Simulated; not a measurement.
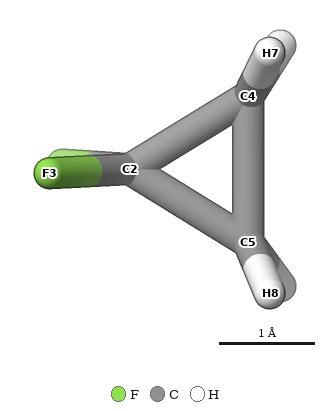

Fig. 1: The structure as given in the input (stick view, seen at a tilt; atoms are numbered from 1 in the order of the input). Bond lengths as drawn: C–C 1.47 to 1.54 Å, C–F 1.34 Å and C–H 1.08 Å.

## Run report: C3H4F2, single-point calculation

System: C3H4F2, multiplicity 3.
Method: PBE0/cc-pVDZ, UKS.

The geometry is that of the parent species in another charge or spin state. The geometry comes from this level: PBE0-D4/def2-TZVP.

Input:
```yaml
basis:
  gaussian: {orbitals: cc-pVDZ}
crystal:
  periodic: [false, false, false]
  atoms:
    - symbol: F
      position_ang: [1.653500, -0.826400, 0.516900]
    - symbol: C
      position_ang: [0.571500, -0.513600, -0.214600]
    - symbol: F
      position_ang: [0.598200, -1.204400, -1.366000]
    - symbol: C
      position_ang: [0.068600, 0.866300, -0.209800]
    - symbol: C
      position_ang: [-0.712600, -0.275800, 0.457400]
    - symbol: H
      position_ang: [0.564000, 1.577900, 0.437800]
    - symbol: H
      position_ang: [-0.320000, 1.261000, -1.139500]
    - symbol: H
      position_ang: [-1.609500, -0.624100, -0.038100]
    - symbol: H
      position_ang: [-0.725300, -0.307300, 1.539100]
output: {orbitals: {seedname: orbitals}}
hamiltonian: {xc: pbe0}
magnetization: {spin_polarized: true, initial_magnetization: 2}
accuracy: high
```

Run on 1 thread of Arm Neoverse V2, 24 GiB of memory available, shared host.

Launch command:
```bash
dft run input.yaml --threads 1 --pin off --max-ram 2610MiB --events-out events.jsonl --progress --plain --runs-dir runs
```

Output:
```
Functional definition: PBE0
  name "PBE0"
  parameter a = 0.25
  parameter kappa = 0.804
  parameter beta = 0.06672455060314922
  exchange = (1 - a)*pbe_x(kappa = kappa, mu = beta*pi^2/3) + a*exact_x
  correlation = pbe_c(beta = beta)
2107 factors; integrals over basis functions are off by at most 3.1e-9 eV
mean field evaluation 1: about -8584.5840 eV, gradient 3.6e1 eV
mean field evaluation 2: about -8570.9134 eV, gradient 6.4e1 eV
mean field evaluation 4: about -8591.9609 eV, gradient 5.4e0 eV
mean field evaluation 8: about -8592.3772 eV, gradient 1.1e0 eV
mean field evaluation 16: about -8592.3829 eV, gradient 1.0e-2 eV
mean field evaluation 32: about -8592.3829 eV, gradient 2.5e-7 eV
mean field -8592.38287390 eV, -315.7642464894 hartree, gradient 7.9e-8 eV, S^2 2.003833; 4 other end points of the search recorded, 0 dependent functions left out
reference -8592.38287652 eV, -315.7642465859 hartree; 21, 19 occupied and 69, 71 virtual orbitals, 2107 factors
Total energy: -8592.38287652 eV, -315.7642465859 hartree
```

Results in brief:

| quantity | value |
| --- | --- |
| outcome | converged |
| total energy | −315.764247 hartree |
| basis functions | 90 |
| ⟨S²⟩ | 2.004 |
| SCF solution under orbital rotations | stable |
| HOMO (either spin) | −0.58 eV |
| LUMO (either spin) | −6.34 eV |
| wall time | 21 s |
| peak memory | 0.42 GiB |
